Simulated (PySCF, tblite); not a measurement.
# C3H4OS: tautomers

What do calculations give for the tautomers of C3H4OS (`CSC=C=O`)?

Programs: tblite 0.8.0 and PySCF 2.14.0, with routines of our own; each step states its level. All values are computed. Atoms count from 0.

## 1. The starting structure

9 atoms, charge 0, multiplicity 1; geometry from: start built from the parent or by distance geometry.

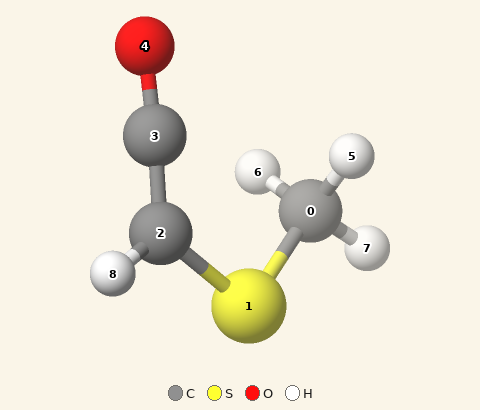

The starting geometry (carbon grey, sulfur yellow, oxygen red, hydrogen white).

## 2. Geometry optimisation with GFN2-xTB

What the job is given:

```
{"job": {"kind": "relax", "xc": "GFN2-xTB", "basis": "xTB"}, "charge": 0, "multiplicity": 1}
C     -1.217300     0.627600    -0.124500
S     -0.601800    -0.852800    -0.935000
C      1.001300    -1.044800    -0.217900
C      1.475600    -0.203000     0.635600
O      1.916600     0.524500     1.461800
H     -0.617500     1.497000    -0.361500
H     -1.295200     0.509700     0.953900
H     -2.229100     0.839300    -0.492500
H      1.594500    -1.885500    -0.543000
```

On the command line:

```bash
OMP_NUM_THREADS=1 python redox_run.py task.json out
```

This one command runs all jobs of the session in turn.

The log of the run:

```text
step      E/eV     max force
  0    -427.63623    2.009
  1    -427.59738    4.932
  2    -427.67547    0.362
  3    -427.68015    0.213
  4    -427.68842    0.230
  5    -427.69080    0.147
  6    -427.69293    0.116
  7    -427.69403    0.091
  8    -427.69477    0.110
  9    -427.69524    0.089
 10    -427.69550    0.042
 11    -427.69558    0.021
 12    -427.69562    0.020
 13    -427.69568    0.026
 14    -427.69578    0.036
 15    -427.69593    0.040
 16    -427.69607    0.039
 17    -427.69618    0.034
 18    -427.69626    0.027
 19    -427.69635    0.029
 20    -427.69643    0.023
 21    -427.69648    0.020
 22    -427.69652    0.019
 23    -427.69655    0.018
 24    -427.69659    0.022
 25    -427.69662    0.018
 26    -427.69665    0.014
 27    -427.69667    0.019
 28    -427.69670    0.018
 29    -427.69672    0.012
 30    -427.69674    0.012
 31    -427.69675    0.009
```

Relaxation path: (the energy doesn't fall at every step)

```tsv
step	energy from step 0 (eV)	largest force (eV/Å)
0	0.0000	2.0095
1	0.0389	4.9316
2	-0.0392	0.3624
3	-0.0439	0.2135
4	-0.0522	0.2297
5	-0.0546	0.1465
6	-0.0567	0.1155
7	-0.0578	0.0907
8	-0.0585	0.1102
9	-0.0590	0.0888
10	-0.0593	0.0418
11	-0.0593	0.0212
12	-0.0594	0.0202
13	-0.0594	0.0264
14	-0.0596	0.0360
15	-0.0597	0.0396
16	-0.0598	0.0393
17	-0.0600	0.0340
18	-0.0600	0.0271
19	-0.0601	0.0291
20	-0.0602	0.0231
21	-0.0602	0.0203
22	-0.0603	0.0194
23	-0.0603	0.0179
24	-0.0604	0.0216
25	-0.0604	0.0185
26	-0.0604	0.0145
27	-0.0604	0.0193
28	-0.0605	0.0181
29	-0.0605	0.0122
30	-0.0605	0.0122
31	-0.0605	0.0093
```

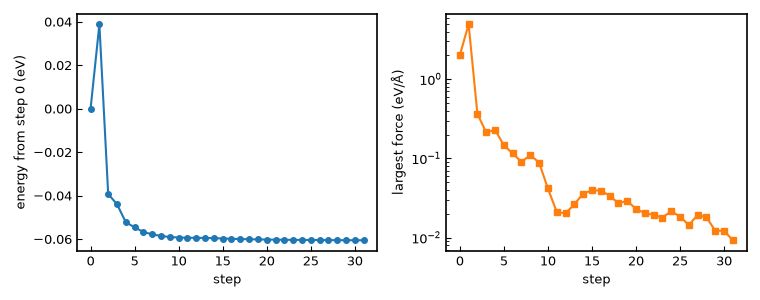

Energy and largest force along the relaxation.

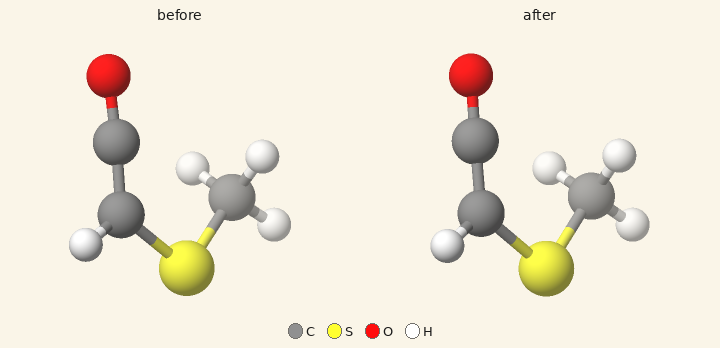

The geometry before (left) and after (right).

Distances of close pairs at the start and the end, largest changes first:

```tsv
bond	before (Å)	after (Å)	change (Å)
C3–O4	1.186	1.167	-0.019
S1–C2	1.767	1.783	+0.017
C0–S1	1.796	1.812	+0.016
C0–H7	1.097	1.085	-0.012
C2–H8	1.079	1.072	-0.007
C0–H5	1.082	1.087	+0.004
C2–C3	1.289	1.291	+0.002
C0–H6	1.088	1.087	-0.001
```

The end geometry stands in the next job.

## 3. Vibrational analysis with GFN2-xTB

What the job is given:

```
{"job": {"kind": "ir", "xc": "GFN2-xTB", "basis": "xTB"}, "charge": 0, "multiplicity": 1}
C     -1.212564     0.637880    -0.115668
S     -0.618588    -0.860763    -0.943389
C      0.998991    -1.025732    -0.211017
C      1.466475    -0.196720     0.661403
O      1.867131     0.565532     1.449102
H     -0.560762     1.473447    -0.356600
H     -1.246908     0.473303     0.957965
H     -2.211639     0.822274    -0.497725
H      1.544985    -1.877233    -0.567191
```

The log of the run:

```text
mode    cm-1     km/mol
  1      38.8      8.21
  2     121.8      4.93
  3     181.2      0.12
  4     254.6      0.08
  5     336.8     40.66
  6     520.8     11.52
  7     532.6      2.46
  8     715.4      0.34
  9     756.6     17.89
 10     945.3      0.54
 11     951.1      7.46
 12    1040.7     19.88
 13    1308.5      9.84
 14    1320.9      2.78
 15    1446.4      7.29
 16    1448.3      6.51
 17    2271.9    993.53
 18    3023.8      3.19
 19    3026.7      8.30
 20    3060.7      2.14
 21    3140.8     11.34
ZPE 158.169  H(298)-E 177.964  G(298)-E 78.422 kJ/mol  S 333.86 J/(mol K)
```

Which atoms move in the most intense modes:

```tsv
cm⁻¹	km/mol	atoms
337	40.7	C3 62 %, C2 18 %, O4 14 %
521	11.5	H8 71 %, C2 12 %, C3 11 %
757	17.9	C2 33 %, S1 30 %, C0 21 %
1041	19.9	H8 81 %
1308	9.8	C2 53 %, O4 30 %
2272	993.5	C3 70 %, O4 19 %, C2 10 %
3027	8.3	H6 57 %, H5 34 %
3141	11.3	H8 92 %
```

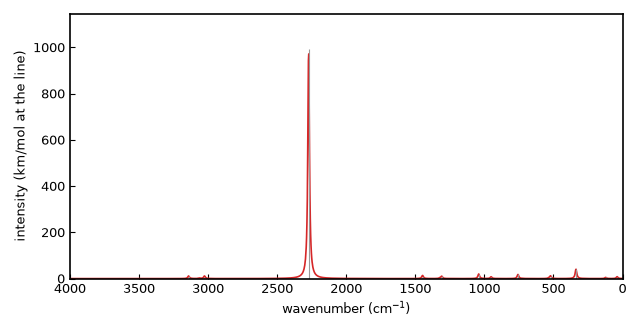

The infrared spectrum from these modes, unscaled. Lines are broadened to a width of 14 cm⁻¹ (Lorentzian).

## 4. Optimising the geometry at PBE0-D3(BJ)/def2-SVP

Settings changed since step 3:

```diff
@@ -1,2 +1,2 @@
-{"job": {"kind": "ir", "xc": "GFN2-xTB", "basis": "xTB"}, "charge": 0, "multiplicity": 1}
+{"job": {"xc": "PBE0", "basis": "def2-SVP", "d3": "d3bj", "grid": 1, "kind": "geom"}, "charge": 0, "multiplicity": 1}
 C     -1.212564     0.637880    -0.115668
```

The log of the run:

```text
step   0  E = -589.47066344  max force = 0.026441
step   1  E = -589.47276153  max force = 0.003327
step   2  E = -589.47280125  max force = 0.000385
step   3  E = -589.47280545  max force = 0.000190
optimisation converged
```

It took 38 s on 1 thread of AMD EPYC, shared host; peak memory 0.39 GiB.

Step by step:

```tsv
step	energy from step 0 (eV)	largest force component (eV/Å)
0	0.0000	1.3597
1	-0.0571	0.1711
2	-0.0582	0.0198
3	-0.0583	0.0098
```

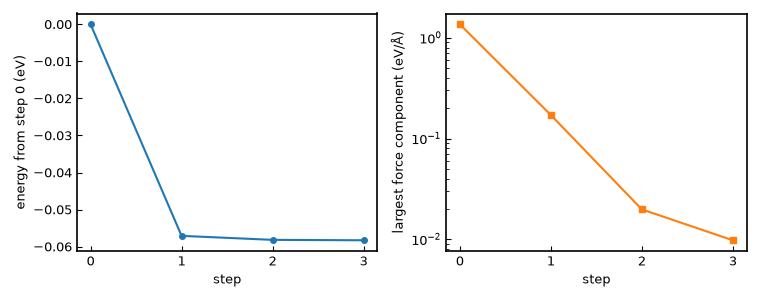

Energy and force, step by step.

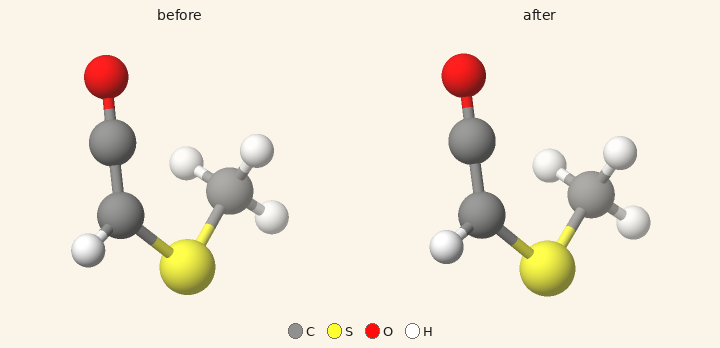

The geometry before (left) and after (right).

Distances of close pairs at the start and the end, largest changes first:

```tsv
bond	before (Å)	after (Å)	change (Å)
C2–C3	1.291	1.316	+0.025
C2–H8	1.072	1.092	+0.020
C0–H6	1.087	1.101	+0.014
C0–H5	1.087	1.101	+0.014
C0–H7	1.085	1.098	+0.013
C0–S1	1.812	1.800	-0.012
S1–C2	1.783	1.772	-0.011
C3–O4	1.167	1.166	-0.001
```

The next job starts from the end point, and lists it.

```tsv
at the end point	value
point group (found at 0.08 Å tolerance)	Cs
rotational constants (GHz, main isotopes)	8.631, 2.619, 2.036
dipole moment (D)	0.71
```

## 5. Harmonic vibrations (C₃H₄OS): PBE0-D3(BJ)/def2-SVP

What the job is given:

```
{"job": {"xc": "PBE0", "basis": "def2-SVP", "d3": "d3bj", "grid": 2, "kind": "hessian"}, "charge": 0, "multiplicity": 1}
C     -1.233592     0.612428    -0.151256
S     -0.607676    -0.875546    -0.948453
C      0.991117    -1.004021    -0.194618
C      1.494578    -0.178980     0.699248
O      1.931285     0.557772     1.490333
H     -0.608914     1.488266    -0.383946
H     -1.308954     0.484510     0.939334
H     -2.240204     0.778121    -0.558026
H      1.606037    -1.850460    -0.508400
```

The log of the run:

```text
coarse grid: 8448 points
cycle   1  E = -589.3242035464  dE =  6.563e-01  |g| = 6.212e-01  |ddm| = 3.344e+00
cycle   2  E = -589.0516839406  dE =  2.725e-01  |g| = 1.351e+00  |ddm| = 1.400e+00
cycle   3  E = -589.3956772325  dE = -3.440e-01  |g| = 1.641e-01  |ddm| = 1.035e+00
cycle   4  E = -589.4018531354  dE = -6.176e-03  |g| = 6.410e-02  |ddm| = 2.188e-01
cycle   5  E = -589.4028847221  dE = -1.032e-03  |g| = 1.235e-02  |ddm| = 7.209e-02
cycle   6  E = -589.4029181776  dE = -3.346e-05  |g| = 4.345e-03  |ddm| = 1.404e-02
cycle   7  E = -589.4029231919  dE = -5.014e-06  |g| = 8.280e-04  |ddm| = 5.809e-03
final grid: 78072 points
cycle   8  E = -589.4727985113  dE =  3.442e-06  |g| = 1.214e-02  |ddm| = 2.612e-02
cycle   9  E = -589.4727153885  dE =  8.312e-05  |g| = 2.367e-02  |ddm| = 2.662e-02
cycle  10  E = -589.4728279646  dE = -1.126e-04  |g| = 2.951e-03  |ddm| = 1.822e-02
cycle  11  E = -589.4728300927  dE = -2.128e-06  |g| = 2.747e-04  |ddm| = 3.208e-03
cycle  12  E = -589.4728301103  dE = -1.763e-08  |g| = 9.831e-05  |ddm| = 3.859e-04
cycle  13  E = -589.4728301128  dE = -2.480e-09  |g| = 2.480e-05  |ddm| = 1.128e-04
cycle  14  E = -589.4728301130  dE = -1.594e-10  |g| = 5.042e-06  |ddm| = 2.888e-05
cycle  15  E = -589.4728301130  dE = -5.343e-12  |g| = 1.204e-06  |ddm| = 9.590e-06
converged SCF energy = -589.4728301130

mode    cm-1
  1     -81.5
  2     133.3
  3     215.9
  4     297.6
  5     450.2
  6     524.2
  7     587.8
  8     735.1
  9     800.2
 10     964.6
 11     988.5
 12    1099.0
 13    1332.7
 14    1366.0
 15    1434.5
 16    1457.3
 17    2273.3
 18    3053.9
 19    3159.2
 20    3188.7
 21    3240.2
ZPE 163.791  H(298)-E 182.514  G(298)-E 85.272 kJ/mol  S 326.15 J/(mol K)
```

Wall time 4 min (1 thread of AMD EPYC, shared host); peak memory 1.4 GiB.

Zero-point energy 163.79 kJ/mol (xTB gave 158.17). The log holds an imaginary mode, so this geometry is no minimum and the value is not that of one.

## 6. Geometry optimisation at PBE0-D3(BJ)/def2-SVP

What the job is given:

```
{"job": {"xc": "PBE0", "basis": "def2-SVP", "d3": "d3bj", "grid": 1, "kind": "geom"}, "charge": 0, "multiplicity": 1}
C     -1.221764     0.629259    -0.173407
S     -0.617786    -0.889959    -0.929499
C      1.010480    -0.976394    -0.231012
C      1.495100    -0.178202     0.698248
O      1.921010     0.543118     1.509668
H     -0.599466     1.493867    -0.454434
H     -1.272668     0.544046     0.923952
H     -2.238353     0.780741    -0.561276
H      1.664641    -1.767030    -0.618422
```

The log of the run:

```text
step   0  E = -589.47283857  max force = 0.002297
step   1  E = -589.47297487  max force = 0.005707
step   2  E = -589.47336532  max force = 0.001792
step   3  E = -589.47371446  max force = 0.002992
step   4  E = -589.47611747  max force = 0.012688
step   5  E = -589.47916215  max force = 0.004732
step   6  E = -589.48068415  max force = 0.005843
step   7  E = -589.48122011  max force = 0.003917
step   8  E = -589.48136186  max force = 0.001298
step   9  E = -589.48138364  max force = 0.000457
step  10  E = -589.48138674  max force = 0.000333
optimisation converged
```

It took 72 s on 1 thread of AMD EPYC, shared host; peak memory 0.42 GiB.

Along the way:

```tsv
step	energy from step 0 (eV)	largest force component (eV/Å)
0	0.0000	0.1181
1	-0.0037	0.2935
2	-0.0143	0.0921
3	-0.0238	0.1539
4	-0.0892	0.6524
5	-0.1721	0.2433
6	-0.2135	0.3005
7	-0.2281	0.2014
8	-0.2319	0.0667
9	-0.2325	0.0235
10	-0.2326	0.0171
```

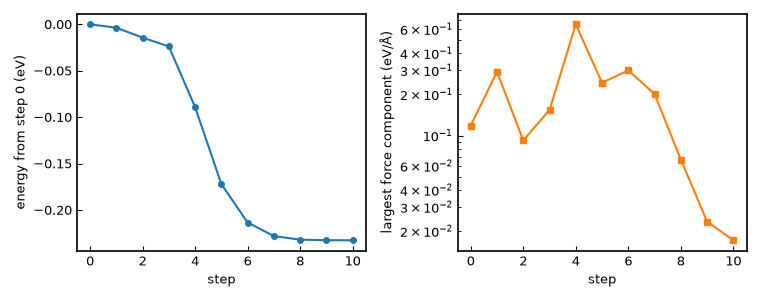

Energy and force, step by step.

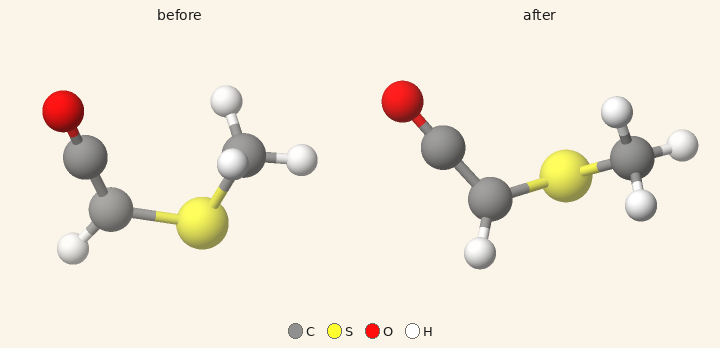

The geometry before (left) and after (right).

Distances of close pairs at the start and the end, largest changes first:

```tsv
bond	before (Å)	after (Å)	change (Å)
S1–C2	1.774	1.760	-0.014
C0–S1	1.801	1.813	+0.012
C3–O4	1.166	1.158	-0.008
C2–C3	1.317	1.324	+0.006
C2–H8	1.097	1.094	-0.003
C0–H6	1.102	1.099	-0.003
C0–H5	1.102	1.099	-0.003
C0–H7	1.099	1.100	+0.002
```

The end geometry stands in the next job.

```tsv
at the end point	value
point group (found at 0.08 Å tolerance)	C1
rotational constants (GHz, main isotopes)	10.319, 2.160, 2.024
dipole moment (D)	1.83
```

## 7. Harmonic vibrations (C3H4OS): PBE0-D3(BJ)/def2-SVP

What the job is given:

```
{"job": {"xc": "PBE0", "basis": "def2-SVP", "d3": "d3bj", "grid": 2, "kind": "hessian"}, "charge": 0, "multiplicity": 1}
C     -1.356039     0.628699    -0.332697
S     -0.645405    -1.011048    -0.027550
C      1.081891    -0.701189    -0.158856
C      1.731279    -0.517716     0.979832
O      2.275079    -0.368333     1.991638
H     -1.062052     1.009496    -1.320904
H     -1.061742     1.343454     0.448215
H     -2.448611     0.501006    -0.309160
H      1.626896    -0.705003    -1.106895
```

The log of the run:

```text
coarse grid: 8448 points
cycle   1  E = -589.3316134078  dE =  6.529e-01  |g| = 6.231e-01  |ddm| = 3.334e+00
cycle   2  E = -589.0695571795  dE =  2.621e-01  |g| = 1.338e+00  |ddm| = 1.376e+00
cycle   3  E = -589.4037089193  dE = -3.342e-01  |g| = 1.683e-01  |ddm| = 9.860e-01
cycle   4  E = -589.4103630882  dE = -6.654e-03  |g| = 5.920e-02  |ddm| = 2.236e-01
cycle   5  E = -589.4112426062  dE = -8.795e-04  |g| = 9.966e-03  |ddm| = 7.783e-02
cycle   6  E = -589.4112669169  dE = -2.431e-05  |g| = 2.716e-03  |ddm| = 1.627e-02
cycle   7  E = -589.4112686286  dE = -1.712e-06  |g| = 9.657e-04  |ddm| = 3.614e-03
final grid: 78072 points
cycle   8  E = -589.4813771361  dE =  4.237e-06  |g| = 1.222e-02  |ddm| = 2.754e-02
cycle   9  E = -589.4812908339  dE =  8.630e-05  |g| = 2.399e-02  |ddm| = 2.737e-02
cycle  10  E = -589.4814071675  dE = -1.163e-04  |g| = 2.931e-03  |ddm| = 1.902e-02
cycle  11  E = -589.4814092609  dE = -2.093e-06  |g| = 1.852e-04  |ddm| = 2.976e-03
cycle  12  E = -589.4814092689  dE = -8.018e-09  |g| = 7.468e-05  |ddm| = 2.998e-04
cycle  13  E = -589.4814092702  dE = -1.325e-09  |g| = 2.386e-05  |ddm| = 1.152e-04
cycle  14  E = -589.4814092704  dE = -1.529e-10  |g| = 6.092e-06  |ddm| = 4.263e-05
cycle  15  E = -589.4814092704  dE = -1.182e-11  |g| = 2.115e-06  |ddm| = 8.280e-06
converged SCF energy = -589.4814092704

mode    cm-1
  1      85.6
  2     143.2
  3     186.6
  4     276.6
  5     571.0
  6     582.4
  7     592.6
  8     718.6
  9     828.6
 10     958.4
 11     973.7
 12    1111.0
 13    1319.5
 14    1331.4
 15    1433.0
 16    1450.0
 17    2277.9
 18    3060.3
 19    3178.5
 20    3182.1
 21    3212.9
ZPE 164.330  H(298)-E 182.851  G(298)-E 85.794 kJ/mol  S 325.53 J/(mol K)
```

Wall time 2.9 min (1 thread of AMD EPYC, shared host); peak memory 1.4 GiB.

Zero-point energy 164.33 kJ/mol (xTB gave 158.17).

## 8. Single point (C3H4OS): M06-2X/def2-TZVP

Geometry: PBE0-D3(BJ)/def2-SVP.

Settings changed since step 7:

```diff
@@ -1,2 +1,2 @@
-{"job": {"xc": "PBE0", "basis": "def2-SVP", "d3": "d3bj", "grid": 2, "kind": "hessian"}, "charge": 0, "multiplicity": 1}
+{"job": {"kind": "sp", "xc": "M06-2X", "basis": "def2-TZVP", "grid": 3}, "charge": 0, "multiplicity": 1}
 C     -1.356039     0.628699    -0.332697
```

The log of the run:

```text
coarse grid: 36928 points
cycle   1  E = -590.0085374518  dE =  8.190e-01  |g| = 6.260e-01  |ddm| = 2.502e+00
cycle   2  E = -589.8940318041  dE =  1.145e-01  |g| = 1.059e+00  |ddm| = 9.151e-01
cycle   3  E = -590.0894146340  dE = -1.954e-01  |g| = 9.398e-02  |ddm| = 5.523e-01
cycle   4  E = -590.0909354419  dE = -1.521e-03  |g| = 5.488e-02  |ddm| = 1.030e-01
cycle   5  E = -590.0916712352  dE = -7.358e-04  |g| = 8.705e-03  |ddm| = 5.622e-02
cycle   6  E = -590.0916927485  dE = -2.151e-05  |g| = 2.821e-03  |ddm| = 1.207e-02
cycle   7  E = -590.0916957383  dE = -2.990e-06  |g| = 1.178e-03  |ddm| = 4.583e-03
final grid: 114552 points
cycle   8  E = -590.0920322037  dE = -6.920e-06  |g| = 2.087e-03  |ddm| = 2.308e-02
cycle   9  E = -590.0920321411  dE =  6.267e-08  |g| = 2.333e-03  |ddm| = 3.635e-03
cycle  10  E = -590.0920332144  dE = -1.073e-06  |g| = 1.991e-04  |ddm| = 1.433e-03
cycle  11  E = -590.0920332235  dE = -9.179e-09  |g| = 1.703e-04  |ddm| = 2.886e-04
cycle  12  E = -590.0920332293  dE = -5.773e-09  |g| = 6.423e-05  |ddm| = 1.431e-04
converged SCF energy = -590.0920332293
```

Run time: 32 s. Hardware: 1 thread of AMD EPYC, shared host; peak memory 0.6 GiB.

## 9. Single point (C3H4OS): M06-2X/def2-TZVP in dichloromethane

Geometry: PBE0-D3(BJ)/def2-SVP.

Settings changed since step 8:

```diff
@@ -1,2 +1,2 @@
-{"job": {"kind": "sp", "xc": "M06-2X", "basis": "def2-TZVP", "grid": 3}, "charge": 0, "multiplicity": 1}
+{"job": {"kind": "sp", "xc": "M06-2X", "basis": "def2-TZVP", "grid": 3, "solvent": "dichloromethane"}, "charge": 0, "multiplicity": 1}
 C     -1.356039     0.628699    -0.332697
```

The log of the run:

```text
final grid: 114552 points
cycle   1  E = -590.0965093775  dE = -4.547e-04  |g| = 2.055e-02  |ddm| = 1.440e-01
cycle   2  E = -590.0964592266  dE =  5.015e-05  |g| = 2.877e-02  |ddm| = 4.457e-02
cycle   3  E = -590.0966053378  dE = -1.461e-04  |g| = 3.053e-03  |ddm| = 1.506e-02
cycle   4  E = -590.0966075515  dE = -2.214e-06  |g| = 1.117e-03  |ddm| = 5.270e-03
cycle   5  E = -590.0966079804  dE = -4.289e-07  |g| = 3.693e-04  |ddm| = 2.906e-03
cycle   6  E = -590.0966080206  dE = -4.019e-08  |g| = 9.569e-05  |ddm| = 7.409e-04
cycle   7  E = -590.0966080234  dE = -2.748e-09  |g| = 3.349e-05  |ddm| = 1.461e-04
converged SCF energy = -590.0966080234
```

Wall time 25 s (1 thread of AMD EPYC, shared host); peak memory 0.68 GiB.

## 10. Single point (C3H4OS): M06-2X/def2-TZVP in methanol

Geometry: PBE0-D3(BJ)/def2-SVP.

Settings changed since step 9:

```diff
@@ -1,2 +1,2 @@
-{"job": {"kind": "sp", "xc": "M06-2X", "basis": "def2-TZVP", "grid": 3, "solvent": "dichloromethane"}, "charge": 0, "multiplicity": 1}
+{"job": {"kind": "sp", "xc": "M06-2X", "basis": "def2-TZVP", "grid": 3, "solvent": "methanol"}, "charge": 0, "multiplicity": 1}
 C     -1.356039     0.628699    -0.332697
```

The log of the run:

```text
final grid: 114552 points
cycle   1  E = -590.0971812898  dE = -5.948e-04  |g| = 2.277e-02  |ddm| = 1.627e-01
cycle   2  E = -590.0971287579  dE =  5.253e-05  |g| = 3.142e-02  |ddm| = 5.356e-02
cycle   3  E = -590.0973026921  dE = -1.739e-04  |g| = 3.443e-03  |ddm| = 1.650e-02
cycle   4  E = -590.0973056581  dE = -2.966e-06  |g| = 1.334e-03  |ddm| = 6.795e-03
cycle   5  E = -590.0973062843  dE = -6.262e-07  |g| = 4.213e-04  |ddm| = 3.756e-03
cycle   6  E = -590.0973063367  dE = -5.239e-08  |g| = 1.087e-04  |ddm| = 8.743e-04
cycle   7  E = -590.0973063403  dE = -3.569e-09  |g| = 3.856e-05  |ddm| = 1.602e-04
converged SCF energy = -590.0973063403
```

Wall time 26 s (1 thread of AMD EPYC, shared host); peak memory 0.64 GiB.

(Part 1 of 2 ends here.)
